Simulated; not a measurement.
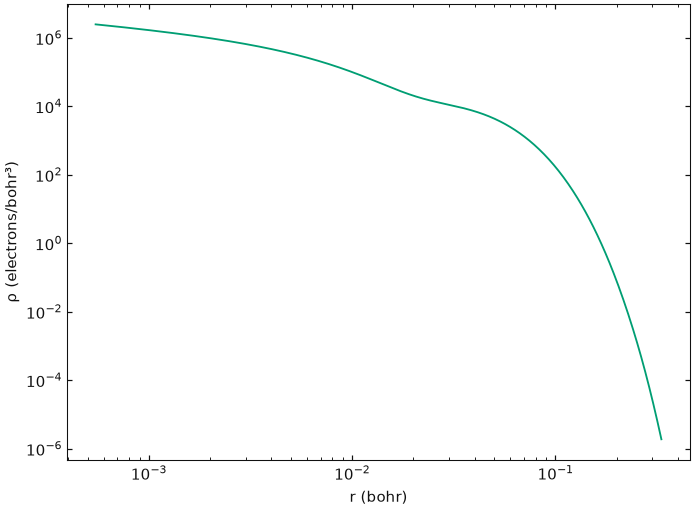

System: the U⁸²⁺ ion, configuration [Ne]. The calculation used the in-house radial solver at this level: scalar-relativistic Kohn-Sham, BLYP, spin-unpolarised, spherical densities, finite nucleus.

The plot shows the electron density ρ(r) on a logarithmic scale.

What does the plot show?

Answer. The density falls from 2.5×10⁶ electrons/bohr³ at the inner end (r = 0.00055 bohr) to 0.001 at r = 0.255 bohr, a common measure of the size of an atom or ion. The steps in the slope mark the shells; the radial density has its minima at 0.019 bohr.

Timing: the run behind this took 8.2 s (wall time) on one thread (processor not recorded).
